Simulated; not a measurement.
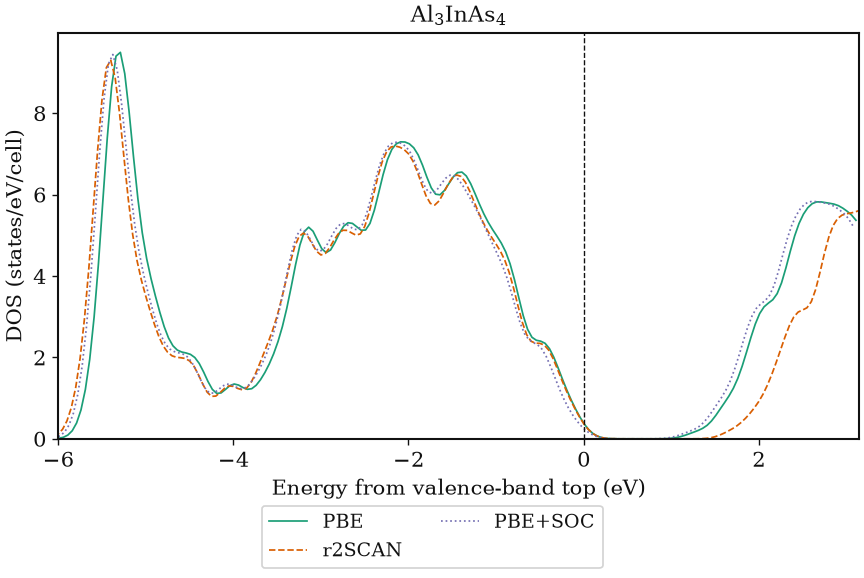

Total densities of states of Al₃InAs₄, space group Cm, 8 atoms in the cell, by three methods on the same cell. The curves are built from the levels of the k mesh with Gaussians 0.3 eV wide, which also blur the band edges. Each is counted from its own valence-band top.

### What changes from one method to the other?

PBE gives a gap of 1.22 eV, r2SCAN gives a gap of 1.68 eV and PBE+SOC gives a gap of 1.15 eV.

Settings. PBE: DFT, PBE, plane waves, PAW, no spin polarisation, 6×6×4 k mesh, 420 eV cutoff, Fermi-Dirac smearing of 0.02 eV. r2SCAN: DFT, r2SCAN, plane waves, PAW, no spin polarisation, 6×6×4 k mesh, 500 eV cutoff. PBE+SOC: DFT, PBE with spin-orbit coupling, plane waves, PAW, 6×6×4 k mesh, 420 eV cutoff, Fermi-Dirac smearing of 0.02 eV.

Time and hardware: 3 timed runs behind this (inputs of 8 atoms) took 8.7 to 42 s of wall time each, on 2 threads of AMD EPYC 7R13 (Zen 3), plus one NVIDIA H100 GPU for one of the runs. The hosts were shared with other jobs. The program was a development build.
